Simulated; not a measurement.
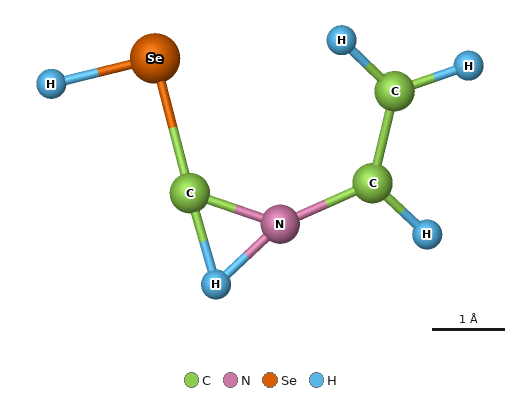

**Figure 1.** The input geometry (ball-and-stick view, seen on its broad side).

**Run report: C3H5NSe, molecular dynamics (part 1 of 3)**

The run: molecular dynamics of C3H5NSe. Method and program: RKS BLYP-D4/def2-SVP.

It belongs to a series of runs on one base structure; here: dynamics from the highest image of the converged band.

### The input
```yaml
crystal:
  periodic: [false, false, false]
  atoms:
    - { symbol: C, position_ang: [0.376816, -1.32478, 0.945395] }
    - { symbol: C, position_ang: [-0.674934, -1.065503, 0.137503] }
    - { symbol: "N", position_ang: [-1.004993, 0.210022, -0.377065] }
    - { symbol: C, position_ang: [-0.353329, 1.33735, -0.66517] }
    - { symbol: Se, position_ang: [1.585975, 1.549679, -0.432561] }
    - { symbol: H, position_ang: [1.062479, -0.540116, 1.294462] }
    - { symbol: H, position_ang: [0.552002, -2.348032, 1.306698] }
    - { symbol: H, position_ang: [-1.384323, -1.853431, -0.1597] }
    - { symbol: H, position_ang: [-1.618393, 1.090376, -0.974458] }
    - { symbol: H, position_ang: [1.541701, 2.893235, -1.072304] }
basis:
  gaussian: { orbitals: def2-SVP }
hamiltonian:
  xc: blyp
  dispersion: d4
md:
  timestep: 0.5
  n_steps: 200
  ensemble: nve
  temperature: 300.0
  initial_velocities: maxwell_boltzmann
  seed: 4221
```

Launch command:
```bash
dft run input.yaml --threads 2 --pin off --max-ram 3072MiB --backend cpu --events-out ev --progress --plain --runs-dir out
```

### What the program printed
```
Engine: dft, x86_64-unknown-linux-gnu
Functional definition: BLYP
  parameter beta = 0.0042
  parameter a = 0.04918
  parameter b = 0.132
  parameter c = 0.2533
  parameter d = 0.349
  exchange = b88_x(beta = beta)
  correlation = lyp_c(a = a, b = b, c = c, d = d)
1282 factors; their error is unknown
mean field evaluation 1: about -69999.9602 eV, gradient 7.5e1 eV
mean field evaluation 2: about -69879.8976 eV, gradient 1.9e2 eV
mean field evaluation 4: about -70010.9862 eV, gradient 4.5e1 eV
mean field evaluation 8: about -70015.4566 eV, gradient 5.1e-1 eV
mean field evaluation 16: about -70015.3103 eV, gradient 2.1e-3 eV
mean field -70015.31034021 eV, -2573.0151969208 hartree, gradient 5.0e-5 eV, S^2 0.000000; 0 other end points of the search recorded, 0 dependent functions left out
the calculation of the forces begins
reference -70015.31065266 eV, -2573.0152084030 hartree; 32, 32 occupied and 81, 81 virtual orbitals, 1282 factors
md step     0: t =     0.00 fs  T =   300.0 K  F+E_penalty+E_count = -70015.82271554 eV  E_kin = 0.310224 eV  conserved = -70015.51249154 eV  (33 SCF iters)
these checks for a lower state are left out or cut short: starts, cluster_reference, orbital_swaps, neighbouring_geometries, increment
1282 factors; their error is unknown
mean field -70015.30286795 eV, -2573.0149223203 hartree, gradient 2.1e-5 eV, S^2 0.000000; 0 other end points of the search recorded, 0 dependent functions left out
the calculation of the forces begins
reference -70015.30318025 eV, -2573.0149337971 hartree; 32, 32 occupied and 81, 81 virtual orbitals, 1282 factors
md step     1: t =     0.50 fs  T =   292.9 K  F+E_penalty+E_count = -70015.81516135 eV  E_kin = 0.302836 eV  conserved = -70015.51232515 eV  (36 SCF iters, 3 dispersion substeps)
[... from here on the SCF iterations and repeated set-up lines of each step are left out, up to the last step ...]
md step     2: t =     1.00 fs  T =   273.6 K  F+E_penalty+E_count = -70015.79490009 eV  E_kin = 0.282910 eV  conserved = -70015.51199042 eV  (36 SCF iters, 3 dispersion substeps)
md step     3: t =     1.50 fs  T =   247.0 K  F+E_penalty+E_count = -70015.76701473 eV  E_kin = 0.255410 eV  conserved = -70015.51160445 eV  (36 SCF iters, 3 dispersion substeps)
md step     4: t =     2.00 fs  T =   218.8 K  F+E_penalty+E_count = -70015.73748276 eV  E_kin = 0.226211 eV  conserved = -70015.51127215 eV  (36 SCF iters, 3 dispersion substeps)
md step     5: t =     2.50 fs  T =   193.8 K  F+E_penalty+E_count = -70015.71151724 eV  E_kin = 0.200454 eV  conserved = -70015.51106320 eV  (36 SCF iters, 3 dispersion substeps)
md step     6: t =     3.00 fs  T =   175.5 K  F+E_penalty+E_count = -70015.69243957 eV  E_kin = 0.181436 eV  conserved = -70015.51100330 eV  (35 SCF iters, 3 dispersion substeps)
md step     7: t =     3.50 fs  T =   164.5 K  F+E_penalty+E_count = -70015.68123374 eV  E_kin = 0.170154 eV  conserved = -70015.51107969 eV  (35 SCF iters, 3 dispersion substeps)
md step     8: t =     4.00 fs  T =   160.0 K  F+E_penalty+E_count = -70015.67671728 eV  E_kin = 0.165462 eV  conserved = -70015.51125494 eV  (35 SCF iters, 3 dispersion substeps)
md step     9: t =     4.50 fs  T =   159.2 K  F+E_penalty+E_count = -70015.67612499 eV  E_kin = 0.164644 eV  conserved = -70015.51148121 eV  (35 SCF iters, 3 dispersion substeps)
md step    10: t =     5.00 fs  T =   158.8 K  F+E_penalty+E_count = -70015.67589320 eV  E_kin = 0.164187 eV  conserved = -70015.51170584 eV  (34 SCF iters, 3 dispersion substeps)
md step    11: t =     5.50 fs  T =   155.4 K  F+E_penalty+E_count = -70015.67254633 eV  E_kin = 0.160678 eV  conserved = -70015.51186825 eV  (35 SCF iters, 3 dispersion substeps)
md step    12: t =     6.00 fs  T =   146.8 K  F+E_penalty+E_count = -70015.66369503 eV  E_kin = 0.151795 eV  conserved = -70015.51190032 eV  (35 SCF iters, 3 dispersion substeps)
md step    13: t =     6.50 fs  T =   132.8 K  F+E_penalty+E_count = -70015.64909839 eV  E_kin = 0.137353 eV  conserved = -70015.51174542 eV  (35 SCF iters, 3 dispersion substeps)
md step    14: t =     7.00 fs  T =   116.1 K  F+E_penalty+E_count = -70015.63147518 eV  E_kin = 0.120075 eV  conserved = -70015.51140021 eV  (35 SCF iters, 3 dispersion substeps)
md step    15: t =     7.50 fs  T =   102.0 K  F+E_penalty+E_count = -70015.61643913 eV  E_kin = 0.105483 eV  conserved = -70015.51095609 eV  (35 SCF iters, 3 dispersion substeps)
md step    16: t =     8.00 fs  T =    97.1 K  F+E_penalty+E_count = -70015.61099855 eV  E_kin = 0.100408 eV  conserved = -70015.51059035 eV  (35 SCF iters, 3 dispersion substeps)
md step    17: t =     8.50 fs  T =   106.7 K  F+E_penalty+E_count = -70015.62084079 eV  E_kin = 0.110366 eV  conserved = -70015.51047452 eV  (34 SCF iters, 3 dispersion substeps)
md step    18: t =     9.00 fs  T =   132.6 K  F+E_penalty+E_count = -70015.64778341 eV  E_kin = 0.137131 eV  conserved = -70015.51065249 eV  (55 SCF iters, 3 dispersion substeps)
md step    19: t =     9.50 fs  T =   172.3 K  F+E_penalty+E_count = -70015.68915558 eV  E_kin = 0.178160 eV  conserved = -70015.51099561 eV  (34 SCF iters, 3 dispersion substeps)
md step    20: t =    10.00 fs  T =   220.9 K  F+E_penalty+E_count = -70015.73974112 eV  E_kin = 0.228459 eV  conserved = -70015.51128216 eV  (34 SCF iters, 3 dispersion substeps)
md step    21: t =    10.50 fs  T =   274.5 K  F+E_penalty+E_count = -70015.79514170 eV  E_kin = 0.283814 eV  conserved = -70015.51132771 eV  (34 SCF iters, 3 dispersion substeps)
md step    22: t =    11.00 fs  T =   332.3 K  F+E_penalty+E_count = -70015.85465333 eV  E_kin = 0.343589 eV  conserved = -70015.51106462 eV  (34 SCF iters, 3 dispersion substeps)
md step    23: t =    11.50 fs  T =   398.3 K  F+E_penalty+E_count = -70015.92241605 eV  E_kin = 0.411871 eV  conserved = -70015.51054508 eV  (34 SCF iters, 3 dispersion substeps)
md step    24: t =    12.00 fs  T =   480.4 K  F+E_penalty+E_count = -70016.00669969 eV  E_kin = 0.496795 eV  conserved = -70015.50990447 eV  (34 SCF iters, 3 dispersion substeps)
md step    25: t =    12.50 fs  T =   588.5 K  F+E_penalty+E_count = -70016.11784217 eV  E_kin = 0.608520 eV  conserved = -70015.50932228 eV  (34 SCF iters, 3 dispersion substeps)
md step    26: t =    13.00 fs  T =   731.7 K  F+E_penalty+E_count = -70016.26557618 eV  E_kin = 0.756593 eV  conserved = -70015.50898297 eV  (34 SCF iters, 3 dispersion substeps)
md step    27: t =    13.50 fs  T =   916.2 K  F+E_penalty+E_count = -70016.45645032 eV  E_kin = 0.947407 eV  conserved = -70015.50904307 eV  (34 SCF iters, 3 dispersion substeps)
md step    28: t =    14.00 fs  T =  1143.1 K  F+E_penalty+E_count = -70016.69161105 eV  E_kin = 1.182017 eV  conserved = -70015.50959418 eV  (34 SCF iters, 3 dispersion substeps)
md step    29: t =    14.50 fs  T =  1406.7 K  F+E_penalty+E_count = -70016.96524760 eV  E_kin = 1.454616 eV  conserved = -70015.51063199 eV  (34 SCF iters, 3 dispersion substeps)
md step    30: t =    15.00 fs  T =  1694.5 K  F+E_penalty+E_count = -70017.26431382 eV  E_kin = 1.752236 eV  conserved = -70015.51207735 eV  (34 SCF iters, 3 dispersion substeps)
md step    31: t =    15.50 fs  T =  1987.9 K  F+E_penalty+E_count = -70017.56946911 eV  E_kin = 2.055628 eV  conserved = -70015.51384115 eV  (33 SCF iters, 3 dispersion substeps)
md step    32: t =    16.00 fs  T =  2263.6 K  F+E_penalty+E_count = -70017.85655621 eV  E_kin = 2.340737 eV  conserved = -70015.51581908 eV  (34 SCF iters, 3 dispersion substeps)
md step    33: t =    16.50 fs  T =  2495.9 K  F+E_penalty+E_count = -70018.09873768 eV  E_kin = 2.580974 eV  conserved = -70015.51776324 eV  (33 SCF iters, 3 dispersion substeps)
md step    34: t =    17.00 fs  T =  2660.7 K  F+E_penalty+E_count = -70018.27061008 eV  E_kin = 2.751394 eV  conserved = -70015.51921599 eV  (33 SCF iters, 3 dispersion substeps)
md step    35: t =    17.50 fs  T =  2741.5 K  F+E_penalty+E_count = -70018.35460786 eV  E_kin = 2.834889 eV  conserved = -70015.51971905 eV  (33 SCF iters, 3 dispersion substeps)
md step    36: t =    18.00 fs  T =  2734.4 K  F+E_penalty+E_count = -70018.34675384 eV  E_kin = 2.827594 eV  conserved = -70015.51915996 eV  (33 SCF iters, 3 dispersion substeps)
md step    37: t =    18.50 fs  T =  2649.4 K  F+E_penalty+E_count = -70018.25756461 eV  E_kin = 2.739702 eV  conserved = -70015.51786220 eV  (34 SCF iters, 3 dispersion substeps)
md step    38: t =    19.00 fs  T =  2505.4 K  F+E_penalty+E_count = -70018.10714523 eV  E_kin = 2.590771 eV  conserved = -70015.51637438 eV  (34 SCF iters, 3 dispersion substeps)
md step    39: t =    19.50 fs  T =  2323.2 K  F+E_penalty+E_count = -70017.91752703 eV  E_kin = 2.402390 eV  conserved = -70015.51513686 eV  (34 SCF iters, 3 dispersion substeps)
md step    40: t =    20.00 fs  T =  2120.3 K  F+E_penalty+E_count = -70017.70681190 eV  E_kin = 2.192512 eV  conserved = -70015.51430014 eV  (35 SCF iters, 3 dispersion substeps)
md step    41: t =    20.50 fs  T =  1908.4 K  F+E_penalty+E_count = -70017.48721317 eV  E_kin = 1.973433 eV  conserved = -70015.51378006 eV  (35 SCF iters, 3 dispersion substeps)
md step    42: t =    21.00 fs  T =  1693.8 K  F+E_penalty+E_count = -70017.26489522 eV  E_kin = 1.751567 eV  conserved = -70015.51332778 eV  (35 SCF iters, 3 dispersion substeps)
md step    43: t =    21.50 fs  T =  1480.1 K  F+E_penalty+E_count = -70017.04319280 eV  E_kin = 1.530547 eV  conserved = -70015.51264593 eV  (35 SCF iters, 3 dispersion substeps)
md step    44: t =    22.00 fs  T =  1275.0 K  F+E_penalty+E_count = -70016.83023905 eV  E_kin = 1.318442 eV  conserved = -70015.51179692 eV  (35 SCF iters, 3 dispersion substeps)
md step    45: t =    22.50 fs  T =  1090.7 K  F+E_penalty+E_count = -70016.63882758 eV  E_kin = 1.127884 eV  conserved = -70015.51094404 eV  (35 SCF iters, 3 dispersion substeps)
md step    46: t =    23.00 fs  T =   940.0 K  F+E_penalty+E_count = -70016.48222094 eV  E_kin = 0.972022 eV  conserved = -70015.51019922 eV  (34 SCF iters, 3 dispersion substeps)
md step    47: t =    23.50 fs  T =   833.8 K  F+E_penalty+E_count = -70016.37188009 eV  E_kin = 0.862240 eV  conserved = -70015.50964046 eV  (34 SCF iters, 3 dispersion substeps)
md step    48: t =    24.00 fs  T =   780.2 K  F+E_penalty+E_count = -70016.31615010 eV  E_kin = 0.806835 eV  conserved = -70015.50931463 eV  (34 SCF iters, 3 dispersion substeps)
md step    49: t =    24.50 fs  T =   783.3 K  F+E_penalty+E_count = -70016.31922106 eV  E_kin = 0.809978 eV  conserved = -70015.50924353 eV  (34 SCF iters, 3 dispersion substeps)
md step    50: t =    25.00 fs  T =   843.2 K  F+E_penalty+E_count = -70016.38122735 eV  E_kin = 0.871920 eV  conserved = -70015.50930721 eV  (34 SCF iters, 3 dispersion substeps)
md step    51: t =    25.50 fs  T =   961.3 K  F+E_penalty+E_count = -70016.50361913 eV  E_kin = 0.994107 eV  conserved = -70015.50951241 eV  (34 SCF iters, 3 dispersion substeps)
md step    52: t =    26.00 fs  T =  1138.0 K  F+E_penalty+E_count = -70016.68716796 eV  E_kin = 1.176738 eV  conserved = -70015.51042969 eV  (34 SCF iters, 3 dispersion substeps)
md step    53: t =    26.50 fs  T =  1359.5 K  F+E_penalty+E_count = -70016.91807308 eV  E_kin = 1.405787 eV  conserved = -70015.51228633 eV  (34 SCF iters, 3 dispersion substeps)
md step    54: t =    27.00 fs  T =  1598.2 K  F+E_penalty+E_count = -70017.16815026 eV  E_kin = 1.652695 eV  conserved = -70015.51545535 eV  (35 SCF iters, 3 dispersion substeps)
md step    55: t =    27.50 fs  T =  1810.8 K  F+E_penalty+E_count = -70017.39258259 eV  E_kin = 1.872530 eV  conserved = -70015.52005275 eV  (34 SCF iters, 3 dispersion substeps)
md step    56: t =    28.00 fs  T =  1939.0 K  F+E_penalty+E_count = -70017.52983171 eV  E_kin = 2.005127 eV  conserved = -70015.52470434 eV  (35 SCF iters, 3 dispersion substeps)
md step    57: t =    28.50 fs  T =  1933.6 K  F+E_penalty+E_count = -70017.52451501 eV  E_kin = 1.999512 eV  conserved = -70015.52500312 eV  (35 SCF iters, 3 dispersion substeps)
md step    58: t =    29.00 fs  T =  1812.4 K  F+E_penalty+E_count = -70017.38988663 eV  E_kin = 1.874168 eV  conserved = -70015.51571901 eV  (35 SCF iters, 3 dispersion substeps)
md step    59: t =    29.50 fs  T =  1707.7 K  F+E_penalty+E_count = -70017.26780197 eV  E_kin = 1.765895 eV  conserved = -70015.50190743 eV  (34 SCF iters, 3 dispersion substeps)
md step    60: t =    30.00 fs  T =  1782.8 K  F+E_penalty+E_count = -70017.34481840 eV  E_kin = 1.843584 eV  conserved = -70015.50123397 eV  (34 SCF iters, 3 dispersion substeps)
md step    61: t =    30.50 fs  T =  2042.9 K  F+E_penalty+E_count = -70017.62852867 eV  E_kin = 2.112520 eV  conserved = -70015.51600882 eV  (34 SCF iters, 3 dispersion substeps)
md step    62: t =    31.00 fs  T =  2314.2 K  F+E_penalty+E_count = -70017.92119217 eV  E_kin = 2.393087 eV  conserved = -70015.52810536 eV  (34 SCF iters, 3 dispersion substeps)
md step    63: t =    31.50 fs  T =  2432.9 K  F+E_penalty+E_count = -70018.04501216 eV  E_kin = 2.515859 eV  conserved = -70015.52915273 eV  (34 SCF iters, 3 dispersion substeps)
md step    64: t =    32.00 fs  T =  2361.3 K  F+E_penalty+E_count = -70017.96581103 eV  E_kin = 2.441729 eV  conserved = -70015.52408243 eV  (34 SCF iters, 3 dispersion substeps)
md step    65: t =    32.50 fs  T =  2149.3 K  F+E_penalty+E_count = -70017.74097034 eV  E_kin = 2.222556 eV  conserved = -70015.51841410 eV  (35 SCF iters, 3 dispersion substeps)
md step    66: t =    33.00 fs  T =  1866.7 K  F+E_penalty+E_count = -70017.44452292 eV  E_kin = 1.930311 eV  conserved = -70015.51421169 eV  (35 SCF iters, 3 dispersion substeps)
md step    67: t =    33.50 fs  T =  1571.3 K  F+E_penalty+E_count = -70017.13644949 eV  E_kin = 1.624825 eV  conserved = -70015.51162409 eV  (35 SCF iters, 3 dispersion substeps)
md step    68: t =    34.00 fs  T =  1299.6 K  F+E_penalty+E_count = -70016.85445348 eV  E_kin = 1.343901 eV  conserved = -70015.51055296 eV  (35 SCF iters, 3 dispersion substeps)
md step    69: t =    34.50 fs  T =  1056.9 K  F+E_penalty+E_count = -70016.60274964 eV  E_kin = 1.092962 eV  conserved = -70015.50978720 eV  (35 SCF iters, 3 dispersion substeps)
md step    70: t =    35.00 fs  T =   853.1 K  F+E_penalty+E_count = -70016.39179708 eV  E_kin = 0.882191 eV  conserved = -70015.50960578 eV  (35 SCF iters, 3 dispersion substeps)
md step    71: t =    35.50 fs  T =   693.7 K  F+E_penalty+E_count = -70016.22701680 eV  E_kin = 0.717292 eV  conserved = -70015.50972502 eV  (56 SCF iters, 3 dispersion substeps)
md step    72: t =    36.00 fs  T =   577.1 K  F+E_penalty+E_count = -70016.10668098 eV  E_kin = 0.596731 eV  conserved = -70015.50995006 eV  (35 SCF iters, 3 dispersion substeps)
md step    73: t =    36.50 fs  T =   499.8 K  F+E_penalty+E_count = -70016.02699897 eV  E_kin = 0.516811 eV  conserved = -70015.51018821 eV  (35 SCF iters, 3 dispersion substeps)
md step    74: t =    37.00 fs  T =   458.0 K  F+E_penalty+E_count = -70015.98400203 eV  E_kin = 0.473612 eV  conserved = -70015.51039007 eV  (35 SCF iters, 3 dispersion substeps)
md step    75: t =    37.50 fs  T =   448.6 K  F+E_penalty+E_count = -70015.97440967 eV  E_kin = 0.463893 eV  conserved = -70015.51051705 eV  (36 SCF iters, 3 dispersion substeps)
md step    76: t =    38.00 fs  T =   469.7 K  F+E_penalty+E_count = -70015.99627562 eV  E_kin = 0.485753 eV  conserved = -70015.51052269 eV  (35 SCF iters, 3 dispersion substeps)
md step    77: t =    38.50 fs  T =   521.6 K  F+E_penalty+E_count = -70016.04970049 eV  E_kin = 0.539339 eV  conserved = -70015.51036121 eV  (34 SCF iters, 3 dispersion substeps)
md step    78: t =    39.00 fs  T =   606.8 K  F+E_penalty+E_count = -70016.13748142 eV  E_kin = 0.627460 eV  conserved = -70015.51002161 eV  (34 SCF iters, 3 dispersion substeps)
md step    79: t =    39.50 fs  T =   730.7 K  F+E_penalty+E_count = -70016.26514676 eV  E_kin = 0.755564 eV  conserved = -70015.50958305 eV  (34 SCF iters, 3 dispersion substeps)
md step    80: t =    40.00 fs  T =   899.5 K  F+E_penalty+E_count = -70016.43945203 eV  E_kin = 0.930191 eV  conserved = -70015.50926144 eV  (34 SCF iters, 3 dispersion substeps)
md step    81: t =    40.50 fs  T =  1116.2 K  F+E_penalty+E_count = -70016.66371120 eV  E_kin = 1.154272 eV  conserved = -70015.50943906 eV  (34 SCF iters, 3 dispersion substeps)
md step    82: t =    41.00 fs  T =  1375.0 K  F+E_penalty+E_count = -70016.93196753 eV  E_kin = 1.421889 eV  conserved = -70015.51007858 eV  (34 SCF iters, 3 dispersion substeps)
md step    83: t =    41.50 fs  T =  1676.1 K  F+E_penalty+E_count = -70017.24511049 eV  E_kin = 1.733217 eV  conserved = -70015.51189380 eV  (34 SCF iters, 3 dispersion substeps)
md step    84: t =    42.00 fs  T =  1997.2 K  F+E_penalty+E_count = -70017.58076927 eV  E_kin = 2.065290 eV  conserved = -70015.51547914 eV  (34 SCF iters, 3 dispersion substeps)
md step    85: t =    42.50 fs  T =  2286.4 K  F+E_penalty+E_count = -70017.88546869 eV  E_kin = 2.364370 eV  conserved = -70015.52109829 eV  (34 SCF iters, 3 dispersion substeps)
md step    86: t =    43.00 fs  T =  2472.4 K  F+E_penalty+E_count = -70018.08446417 eV  E_kin = 2.556702 eV  conserved = -70015.52776167 eV  (35 SCF iters, 3 dispersion substeps)
md step    87: t =    43.50 fs  T =  2484.2 K  F+E_penalty+E_count = -70018.09907877 eV  E_kin = 2.568834 eV  conserved = -70015.53024487 eV  (35 SCF iters, 3 dispersion substeps)
```

Run time: the BLYP-D4/def2-SVP dynamics run behind this (10 atoms in its input) took 3.6 min of wall time on 2 threads of Intel Xeon 6975P-C (Granite Rapids), with a peak memory of 0.17 GiB. The host was shared with other jobs. The program was a development build.
